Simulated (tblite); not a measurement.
# Run report: C3H4FNO2Si, molecular dynamics (part 1 of 2)

System: C3H4FNO2Si.
Method: GFN2-xTB Langevin dynamics, gas phase (tblite 0.8.0).

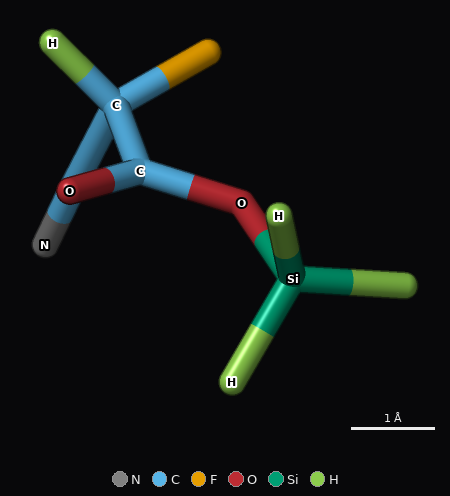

Figure 1. The structure as given in the input (stick view, seen at a tilt). Bond lengths as drawn: C–C 1.45 to 1.55 Å, C–F 1.37 Å, C–H 1.10 Å, C–N 1.14 Å, C–O 1.20 to 1.30 Å, H–Si 1.45 to 1.46 Å and O–Si 1.68 Å.

### Results in brief

```json
{"quantity": "outcome", "value": "finished"}
{"quantity": "mean temperature over the second half", "value": "269 K"}
{"quantity": "trajectory", "value": "41 frames kept, 1000 fs"}
{"quantity": "hardware", "value": "1 CPU thread, shared host"}
{"quantity": "wall time", "value": "36 s"}
{"quantity": "peak memory", "value": "0.18 GiB"}
```

### Input
```
{"job": {"kind": "md", "xc": "GFN2-xTB", "basis": "xTB", "temperature": 300, "steps": 2000, "every": 50}, "charge": 0, "multiplicity": 1}
N     -2.872739    -1.677197     0.137147
C     -2.340721    -0.670349     0.065386
C     -1.631080     0.592935    -0.032988
F     -1.632455     1.051571    -1.324400
C     -0.186378     0.343113     0.461496
O      0.096528     0.398401     1.624482
O      0.629340     0.050333    -0.506276
Si     2.256378    -0.302329    -0.277630
H     -2.116973     1.348380     0.599740
H      2.586259    -0.522494    -1.675578
H      2.333035    -1.480863     0.575461
H      2.880005     0.867812     0.327133
```

The first line tells a small driver script what to run in tblite; the rest is the geometry in Å.

Command:
```bash
OMP_NUM_THREADS=1 python <driver script> task.json out
```

### Log
```
t/fs     T/K      E/eV
    0.0   261.5   -707.19095
   25.0   258.3   -706.91924
   50.0   313.7   -706.83878
   75.0   278.3   -706.82912
  100.0   245.8   -706.84235
  125.0   316.2   -706.95081
  150.0   221.5   -706.76536
  175.0   293.0   -706.77647
  200.0   288.6   -706.80498
  225.0   340.8   -706.81764
  250.0   334.7   -706.67519
  275.0   344.6   -706.70818
  300.0   353.6   -706.90446
  325.0   263.0   -706.57145
  350.0   466.9   -706.95673
  375.0   327.0   -706.68066
  400.0   351.1   -706.74538
  425.0   377.3   -706.86432
  450.0   339.8   -706.82902
  475.0   363.3   -706.77492
  500.0   340.6   -706.83754
  525.0   317.2   -706.68550
  550.0   296.0   -706.75200
  575.0   201.4   -706.59420
  600.0   340.2   -706.79433
  625.0   387.6   -706.86785
  650.0   274.5   -706.63508
  675.0   233.6   -706.83734
  700.0   322.7   -706.98016
  725.0   301.9   -706.76061
  750.0   264.6   -706.93043
  775.0   177.6   -706.88329
  800.0   221.8   -706.84208
  825.0   269.1   -706.77420
  850.0   276.5   -706.77771
  875.0   228.5   -706.74473
  900.0   246.0   -706.89508
  925.0   284.2   -706.99147
  950.0   165.0   -706.75707
  975.0   310.3   -706.93025
 1000.0   181.5   -706.73465
```

### Trajectory as extended XYZ (Å, eV, eV/Å), 39 of the 41 frames kept, from step=0 to step=40
```
12
Properties=species:S:1:pos:R:3:forces:R:3 step=0 time_fs=0.0 energy=-707.19095 temperature=261.5
N    -2.8727   -1.6772    0.1371   -0.0049  -0.0072   0.0010
C    -2.3407   -0.6703    0.0654    0.0059   0.0044  -0.0023
C    -1.6311    0.5929   -0.0330   -0.0002  -0.0007  -0.0002
F    -1.6325    1.0516   -1.3244   -0.0007   0.0005   0.0008
C    -0.1864    0.3431    0.4615   -0.0058  -0.0015   0.0001
O     0.0965    0.3984    1.6245    0.0020   0.0009   0.0031
O     0.6293    0.0503   -0.5063    0.0007   0.0004  -0.0024
Si    2.2564   -0.3023   -0.2776    0.0026  -0.0057  -0.0010
H    -2.1170    1.3484    0.5997    0.0002   0.0039   0.0004
H     2.5863   -0.5225   -1.6756    0.0004   0.0003  -0.0017
H     2.3330   -1.4809    0.5755   -0.0004   0.0036   0.0001
H     2.8800    0.8678    0.3271    0.0002   0.0011   0.0022
12
Properties=species:S:1:pos:R:3:forces:R:3 step=1 time_fs=25.0 energy=-706.91924 temperature=258.3
N    -2.8273   -1.6608    0.1745    0.6708   1.8743  -0.3296
C    -2.3583   -0.6069    0.0679   -1.0045  -2.7946   0.6625
C    -1.6554    0.6257    0.0309    1.3908   0.0741  -1.8665
F    -1.6929    1.1005   -1.3160    0.0111  -0.0204   1.4989
C    -0.1687    0.3405    0.4363   -0.4146  -0.9795  -2.1165
O     0.2097    0.3577    1.5510    0.2192   0.4548   1.7499
O     0.5776   -0.0585   -0.5685   -0.1467   0.4838   0.1597
Si    2.2239   -0.2211   -0.2320    0.3173  -0.7851   0.2130
H    -2.0234    1.3204    0.7446   -0.6543   1.0051   0.2954
H     2.7941   -0.4158   -1.5553   -0.2291  -0.1047  -0.0763
H     2.3846   -1.4023    0.6792   -0.1191   0.6387  -0.4261
H     2.7082    1.0412    0.2849   -0.0408   0.1534   0.2357
12
Properties=species:S:1:pos:R:3:forces:R:3 step=2 time_fs=50.0 energy=-706.83878 temperature=313.7
N    -2.8358   -1.5722    0.1878   -0.6028  -1.1538   0.2796
C    -2.3325   -0.5576    0.2228   -0.3003  -0.1305  -0.7041
C    -1.6545    0.6722    0.0593    0.9768   0.1642  -1.8600
F    -1.7769    1.2147   -1.2292   -0.1351  -0.4228   0.9026
C    -0.2192    0.3350    0.3743    1.2353  -0.7759  -0.5694
O     0.1763    0.3844    1.5142    0.0587   0.0065  -0.3634
O     0.5209   -0.0804   -0.6437   -0.6260   0.7252   1.4447
Si    2.1559   -0.1983   -0.1599   -0.1646   0.3812  -0.7841
H    -1.9550    1.3526    0.7831   -0.8808   1.7083   1.1922
H     2.6113   -0.3394   -1.5524    0.1567   0.0570   0.2791
H     2.2314   -1.4516    0.5582    0.1255   0.0215   0.2930
H     2.4220    1.1276    0.4474    0.1565  -0.5811  -0.1100
12
Properties=species:S:1:pos:R:3:forces:R:3 step=3 time_fs=75.0 energy=-706.82912 temperature=278.3
N    -2.8988   -1.5378    0.2215   -0.7507  -1.2010   0.0699
C    -2.4942   -0.4837    0.1699    1.0590   1.5591  -0.0808
C    -1.7426    0.7886    0.0877   -0.3415  -1.1413   0.2887
F    -1.8557    1.3415   -1.1266   -0.0820   0.3832  -0.9135
C    -0.3242    0.3660    0.3883    2.8751  -0.6082   1.9740
O     0.1527    0.3541    1.5334   -1.5361   0.2926  -1.6911
O     0.4579   -0.0309   -0.5928   -0.2076   0.4521   0.0548
Si    2.1229   -0.2406   -0.1659   -0.1317   0.7736  -1.1913
H    -2.0984    1.4986    0.8244   -0.1241   0.2535   0.3984
H     2.8112   -0.3045   -1.4853   -0.5960   0.0231   0.3845
H     2.2792   -1.3953    0.6087   -0.0859  -1.2360   0.6448
H     2.6234    0.8708    0.6024   -0.0785   0.4493   0.0617
12
Properties=species:S:1:pos:R:3:forces:R:3 step=4 time_fs=100.0 energy=-706.84235 temperature=245.8
N    -3.1046   -1.4655    0.2171   -0.5816  -1.0247  -0.0211
C    -2.5142   -0.5086    0.0984    1.5405   2.5355   0.0279
C    -1.7185    0.7951    0.0623   -1.6640  -1.3259   1.1163
F    -1.9360    1.4431   -1.1135    0.5579  -0.1687   0.0553
C    -0.2948    0.4090    0.5012   -0.5051  -0.0185  -3.4385
O     0.0471    0.4303    1.6251    0.5248  -0.0825   1.5758
O     0.4402    0.0501   -0.5463   -0.6957   0.4066   1.2154
Si    2.0344   -0.2789   -0.1592   -0.1119   0.4903  -0.2979
H    -2.1230    1.4210    0.8895   -0.0722  -0.0778  -0.3527
H     2.4384   -0.1888   -1.5326    0.4462  -0.1565  -0.4184
H     1.9276   -1.5679    0.4487    0.2744  -0.4685   0.3551
H     2.4428    0.8870    0.6042    0.2867  -0.1092   0.1828
12
Properties=species:S:1:pos:R:3:forces:R:3 step=5 time_fs=125.0 energy=-706.95081 temperature=316.2
N    -3.3117   -1.3839    0.1421    1.9892   1.7442  -0.1966
C    -2.5652   -0.4917    0.1011   -2.5477  -1.9896   0.0977
C    -1.8810    0.7722    0.1518    0.6675   0.1932   0.3799
F    -1.9650    1.4817   -1.0000   -0.2058   0.1459  -0.4334
C    -0.4030    0.4725    0.4828    0.8623  -0.3920   0.2954
O    -0.0154    0.4563    1.6194   -0.2706   0.1577   0.5361
O     0.3931    0.1580   -0.5003    0.1969   0.0899  -0.3244
Si    2.0364   -0.3460   -0.2043   -1.1948  -0.1529   1.0710
H    -2.3457    1.3663    0.9735    0.2950  -0.1328  -0.2965
H     2.4927   -0.3015   -1.5503    0.1715   0.0559  -0.5959
H     1.8406   -1.6646    0.4340    0.0959   0.1886  -0.2680
H     2.6707    0.5145    0.7956   -0.0594   0.0919  -0.2654
12
Properties=species:S:1:pos:R:3:forces:R:3 step=6 time_fs=150.0 energy=-706.76536 temperature=221.5
N    -3.3566   -1.3857    0.0026    0.6622   1.8976   0.2326
C    -2.7857   -0.3828    0.1216   -1.0123  -3.7070  -0.2808
C    -1.8827    0.6767    0.2273    0.9650   2.8263   0.1065
F    -2.0051    1.4768   -0.9359    0.3010  -0.4576   0.7593
C    -0.3587    0.4192    0.5508   -0.2961   0.1814   1.1303
O    -0.0210    0.4971    1.7184   -0.2300  -0.3882  -1.6092
O     0.4221    0.2316   -0.4686   -0.7479  -0.1523   0.3158
Si    1.9258   -0.4363   -0.2508    0.4153  -1.3326  -0.8476
H    -2.1538    1.3264    1.1065   -0.2008  -0.1785  -0.6093
H     2.4120   -0.3921   -1.6460   -0.3081  -0.0572   0.3301
H     1.7696   -1.8287    0.2998   -0.0381   0.7760  -0.2528
H     2.7255    0.4090    0.5475    0.4898   0.5921   0.7253
12
Properties=species:S:1:pos:R:3:forces:R:3 step=7 time_fs=175.0 energy=-706.77647 temperature=293.0
N    -3.4393   -1.3114   -0.0503    0.3668  -0.2568   0.0222
C    -2.6725   -0.4979    0.1755    0.1185   1.9166   0.7612
C    -1.9106    0.7903    0.3614    0.0341  -0.4685  -1.0561
F    -2.0354    1.4176   -0.8781    0.1032  -0.0230   0.2822
C    -0.3993    0.5109    0.6411   -1.2470  -0.0670  -0.6063
O     0.0009    0.5063    1.7563    0.5876  -0.0093   1.4814
O     0.2888    0.2464   -0.4040    1.1886  -0.3770  -0.4841
Si    1.8621   -0.5019   -0.2472   -0.4885   0.6712  -1.0469
H    -2.2465    1.5530    1.0996   -0.3085  -0.9165  -0.1459
H     1.9701   -0.6618   -1.7396    0.1741   0.1849   0.7856
H     1.4909   -1.7571    0.3507    0.1009  -0.3203   0.3505
H     2.8803    0.3273    0.4687   -0.6297  -0.3342  -0.3437
12
Properties=species:S:1:pos:R:3:forces:R:3 step=8 time_fs=200.0 energy=-706.80498 temperature=288.6
N    -3.4207   -1.2232   -0.0467   -0.7160  -1.4467  -0.3038
C    -2.6321   -0.4627    0.2273    0.7360   2.2142   1.0050
C    -1.8861    0.8143    0.4045   -0.6636  -0.8657  -0.5533
F    -2.0793    1.3959   -0.8169    0.4517   0.5194  -0.6435
C    -0.4307    0.5307    0.7311   -0.3983   0.0507   0.2883
O    -0.0098    0.5300    1.8444    0.0975   0.0568   0.9355
O     0.2415    0.2186   -0.3069    0.6137  -0.5831  -1.7103
Si    1.7131   -0.5614   -0.3012    1.0382   0.9967   0.6837
H    -2.3039    1.5234    1.1040   -0.4252  -0.1255   0.6788
H     2.0427   -0.8928   -1.6633   -0.2686   0.0887  -0.2558
H     1.6422   -1.6793    0.5902   -0.1940  -0.5168   0.2643
H     2.6338    0.4382    0.3321   -0.2713  -0.3886  -0.3890
12
Properties=species:S:1:pos:R:3:forces:R:3 step=9 time_fs=225.0 energy=-706.81764 temperature=340.8
N    -3.3051   -1.3138   -0.0316   -0.6889  -0.7848   0.1947
C    -2.7694   -0.3842    0.3454    0.3730  -0.8384  -0.8331
C    -1.9616    0.7713    0.4459   -0.0428   1.5667  -0.3806
F    -2.0142    1.4534   -0.7676    0.0462  -0.2057  -0.1909
C    -0.4785    0.4933    0.7437   -0.0463  -0.0768   0.7631
O    -0.0216    0.5423    1.8588   -0.1458  -0.0846  -0.6804
O     0.1455    0.1739   -0.3463    0.8223  -0.2771   0.3786
Si    1.6843   -0.5968   -0.3017   -1.4671  -0.9767   0.8538
H    -2.5020    1.4415    1.0986    0.3006   0.5111   0.9531
H     1.6569   -0.9313   -1.6698    0.0979  -0.2220  -1.1044
H     1.4537   -1.8249    0.5517    0.2153   0.7557  -0.3445
H     2.7402    0.2495    0.1085    0.5357   0.6327   0.3906
12
Properties=species:S:1:pos:R:3:forces:R:3 step=11 time_fs=275.0 energy=-706.70818 temperature=344.6
N    -3.2679   -1.4149    0.2310    1.3777   2.1525   0.4414
C    -2.6829   -0.4236    0.3791   -0.6878  -0.2663  -0.5713
C    -1.9301    0.8835    0.4812   -2.2593   0.9729  -0.1109
F    -2.0128    1.6733   -0.7134    0.2041  -1.3600   1.1156
C    -0.5159    0.4638    0.8271   -0.1704  -0.4471  -0.4953
O    -0.1043    0.4589    1.9515    0.3503  -0.0450  -0.5687
O     0.0004   -0.0187   -0.2824    1.3576  -0.2707   0.5204
Si    1.5262   -0.7962   -0.4223    0.1630   1.6951  -0.7125
H    -2.4070    1.5963    1.2458    0.5150  -1.1460  -0.5902
H     1.5799   -1.1704   -1.8614   -0.1276   0.4545   0.5540
H     1.4906   -1.9544    0.3531   -0.1433  -1.2979   0.9483
H     2.5465    0.1506    0.1725   -0.5793  -0.4420  -0.5309
12
Properties=species:S:1:pos:R:3:forces:R:3 step=12 time_fs=300.0 energy=-706.90446 temperature=353.6
N    -3.2451   -1.3383    0.3168   -0.8399  -1.7376  -0.2383
C    -2.7303   -0.3344    0.3529   -0.3731   0.7454   0.5052
C    -2.0318    0.8877    0.5065    0.6743   0.4588   1.9756
F    -2.0215    1.6069   -0.6016   -0.0936   1.1584  -1.4001
C    -0.6265    0.3605    0.8203    0.8847   0.2823   0.2567
O    -0.1377    0.3793    1.9073   -0.0963   0.0271   0.9374
O    -0.0186   -0.0710   -0.2222    0.2808  -0.4240  -1.2806
Si    1.4536   -0.8203   -0.4632   -0.0624  -0.7984  -0.4163
H    -2.2963    1.5263    1.4028   -0.3492  -0.5292  -0.8143
H     1.2634   -1.1148   -1.9176    0.0373   0.0873   0.6803
H     1.5205   -2.0331    0.4146   -0.0515   0.6245  -0.3754
H     2.5455    0.1164   -0.2675   -0.0111   0.1053   0.1697
12
Properties=species:S:1:pos:R:3:forces:R:3 step=13 time_fs=325.0 energy=-706.57145 temperature=263.0
N    -3.3399   -1.3705    0.3164   -0.5404  -0.1679   0.2059
C    -2.9748   -0.3019    0.4898    1.2102   0.6752  -0.5140
C    -2.1442    0.8901    0.5169    2.3074  -1.1337   1.8877
F    -2.0483    1.6084   -0.5849   -0.4615   0.6636  -1.8483
C    -0.5294    0.3463    0.7903   -2.6085  -0.5075   0.7060
O    -0.1131    0.3060    1.9159    0.0935   0.2109  -1.2910
O    -0.1026   -0.1268   -0.3235    0.6199  -0.0677   0.1473
Si    1.3961   -0.8809   -0.5426    0.2566   0.0961   1.9395
H    -2.2556    1.5881    1.3327   -0.6967   0.1052   0.6076
H     1.2932   -1.4220   -1.8282   -0.2328  -0.3693  -1.1658
H     1.5901   -1.9016    0.5427   -0.1814   0.4312  -0.5324
H     2.3097    0.2214   -0.2975    0.2337   0.0640  -0.1423
12
Properties=species:S:1:pos:R:3:forces:R:3 step=14 time_fs=350.0 energy=-706.95673 temperature=466.9
N    -3.5513   -1.2322    0.4286    0.4620   0.1395   0.0958
C    -2.8546   -0.3332    0.5646   -1.3950  -0.2578   0.2106
C    -2.0676    0.8675    0.6358    0.6170  -0.6697  -1.1923
F    -2.2299    1.5366   -0.5738    0.1232   0.0962   0.6466
C    -0.6549    0.2124    0.7297   -0.1595   1.5605   1.0507
O    -0.1082    0.2112    1.7949    0.3253  -0.3974   0.5149
O    -0.1764   -0.1875   -0.3691    0.8869  -0.8041  -1.3416
Si    1.3770   -0.8799   -0.5802   -0.5064   0.4128  -1.0363
H    -2.2179    1.5144    1.4924   -0.2880   0.1698  -0.0045
H     1.0949   -1.4711   -1.9084    0.0925   0.2746   0.3322
H     1.5846   -1.9170    0.3719    0.0971  -0.3814   0.6281
H     2.3673    0.2057   -0.5799   -0.2551  -0.1429   0.0957
12
Properties=species:S:1:pos:R:3:forces:R:3 step=15 time_fs=375.0 energy=-706.68066 temperature=327.0
N    -3.7585   -1.1461    0.5587    0.7374   0.6589   0.3200
C    -2.9552   -0.3362    0.6854    0.3545  -0.0113  -0.5492
C    -1.9640    0.7905    0.6387   -2.0633   0.0579   0.3566
F    -2.3714    1.5369   -0.4960    0.8727  -0.4521   1.1223
C    -0.5235    0.2503    0.6815   -1.7572  -0.2074   2.3830
O    -0.0068    0.1064    1.7601    0.2992   0.5619  -0.1558
O    -0.1799   -0.2929   -0.3883    0.6340  -0.4990  -2.7044
Si    1.3226   -0.9118   -0.7004    0.9717  -0.1819  -1.2269
H    -2.1708    1.3461    1.5958    0.2356   0.1528  -0.8838
H     1.2145   -1.5879   -2.0736   -0.1737   0.5886   1.1743
H     1.6539   -1.7519    0.4140    0.1121  -0.4175   0.2399
H     2.2225    0.2645   -0.7169   -0.2231  -0.2511  -0.0759
12
Properties=species:S:1:pos:R:3:forces:R:3 step=16 time_fs=400.0 energy=-706.74538 temperature=351.1
N    -3.7805   -1.1471    0.7560    0.3712   0.2789  -0.1128
C    -2.9840   -0.3245    0.7208   -0.7716  -1.0309   0.2528
C    -2.0109    0.7373    0.7373   -0.8927  -0.2133   0.0405
F    -2.2838    1.5213   -0.3548    0.3438   0.4310   0.1255
C    -0.5947    0.0934    0.6948   -1.6801   1.2474  -3.1733
O     0.0113    0.0999    1.6802    2.4738  -0.6251   3.3031
O    -0.1818   -0.2668   -0.4982    0.0836  -0.1604   0.5571
Si    1.3699   -0.9360   -0.8159   -0.1354   0.1282   2.0697
H    -2.2334    1.2737    1.7147    0.7048  -0.0432  -1.0155
H     0.9272   -1.6652   -1.9237   -0.2110  -0.5715  -1.3153
H     1.6330   -1.9686    0.3091   -0.0247   0.9791  -0.7821
H     2.2901    0.2174   -0.9182   -0.2615  -0.4202   0.0503
12
Properties=species:S:1:pos:R:3:forces:R:3 step=17 time_fs=425.0 energy=-706.86432 temperature=377.3
N    -3.8177   -1.3173    1.0024    0.5404   0.5335  -0.1329
C    -3.0653   -0.4724    0.8164    0.2284   0.1474  -0.7425
C    -2.0887    0.6368    0.6788   -0.2145  -0.5397   0.8498
F    -2.2059    1.5344   -0.3231   -0.6658  -0.0533  -0.9586
C    -0.6096    0.1396    0.6471    0.3708  -0.3670   1.8652
O     0.0311    0.0888    1.6826   -0.6371   0.0566  -1.3592
O    -0.2021   -0.2275   -0.5265   -0.0770  -0.0231  -0.0908
Si    1.2661   -0.9545   -0.9245   -0.1966  -0.1569   0.2859
H    -2.3420    1.2135    1.5802    0.5767   0.1086   0.4025
H     0.9027   -1.7520   -2.0765   -0.2835  -0.2749   0.0721
H     1.7887   -1.5604    0.2920   -0.0566  -0.1319  -0.1181
H     2.1219    0.0700   -1.4269    0.4149   0.7007  -0.0734
12
Properties=species:S:1:pos:R:3:forces:R:3 step=18 time_fs=450.0 energy=-706.82902 temperature=339.8
N    -3.7168   -1.3229    1.1562   -0.9672  -1.1363   0.0166
C    -3.0598   -0.4891    0.7635    1.5230   1.4861  -0.0344
C    -2.0804    0.6065    0.6824   -0.4898  -0.1779   0.6655
F    -2.2319    1.4885   -0.3349   -0.1712  -0.0451  -0.6769
C    -0.6277    0.0681    0.6877    0.4799   0.3961   1.3811
O     0.0665    0.0904    1.6832   -0.7770  -0.1537  -0.9142
O    -0.2734   -0.3242   -0.4768    0.2679  -0.4791  -0.4800
Si    1.1995   -0.9465   -1.0074   -0.9655  -0.3694  -0.7674
H    -2.2658    1.1942    1.5936    0.1516   0.0028   0.2544
H     0.5015   -1.9807   -1.9042    0.6846   0.8553   0.3635
H     1.9771   -1.6880   -0.0557    0.1971  -0.1126   0.4253
H     1.8403    0.3209   -1.3693    0.0666  -0.2663  -0.2333
12
Properties=species:S:1:pos:R:3:forces:R:3 step=19 time_fs=475.0 energy=-706.77492 temperature=363.3
N    -3.6599   -1.3405    1.1999   -0.1722  -0.2995  -0.2653
C    -2.9511   -0.4926    0.9283    1.0051   1.5053   0.6461
C    -1.9801    0.6601    0.8201   -2.2580  -0.6398  -0.8766
F    -2.2749    1.3435   -0.3635    0.2391  -0.1538   0.7171
C    -0.6103    0.0249    0.7558    0.0348   0.4157  -1.1662
O     0.0820    0.0641    1.7078    1.3864  -0.3041   1.5836
O    -0.2929   -0.4641   -0.4125   -0.1466  -0.1531  -0.4272
Si    1.1629   -0.9309   -1.1056    1.1399   0.6917   0.7283
H    -2.1106    1.3541    1.6924    0.1565  -0.5111  -0.6802
H     0.8425   -1.4509   -2.4080   -0.4619  -0.5076  -0.0139
H     1.9161   -1.7305   -0.0467   -0.5728   0.4903  -0.8644
H     1.8949    0.3316   -1.5321   -0.3502  -0.5340   0.6187
12
Properties=species:S:1:pos:R:3:forces:R:3 step=20 time_fs=500.0 energy=-706.83754 temperature=340.6
N    -3.5536   -1.4169    1.2148    0.6049   0.9335   0.5778
C    -2.8713   -0.4900    1.2396   -0.1374  -0.4020  -1.4276
C    -1.9790    0.6068    0.8085   -0.6402   0.6715   0.1659
F    -2.4065    1.1137   -0.4499    0.4955  -0.7437   1.2274
C    -0.5347    0.0186    0.7626   -0.3748  -0.7353   0.0279
O     0.1608   -0.0191    1.7385   -0.1362   0.3488  -0.3540
O    -0.2989   -0.5726   -0.3802    0.4141   0.3770  -0.0950
Si    1.1787   -0.8710   -1.1576    0.1424  -0.9670   1.1504
H    -2.0541    1.4724    1.5182    0.1890  -0.5641  -0.4044
H     0.6212   -1.3937   -2.3724   -0.1141   0.1177  -0.3657
H     2.0065   -1.9561   -0.4904   -0.5799   0.5512  -0.2551
H     1.9255    0.3420   -0.9516    0.1366   0.4124  -0.2475
```

Hardware used: one thread of Intel Xeon at 2.5 GHz. The machine was shared with other jobs.
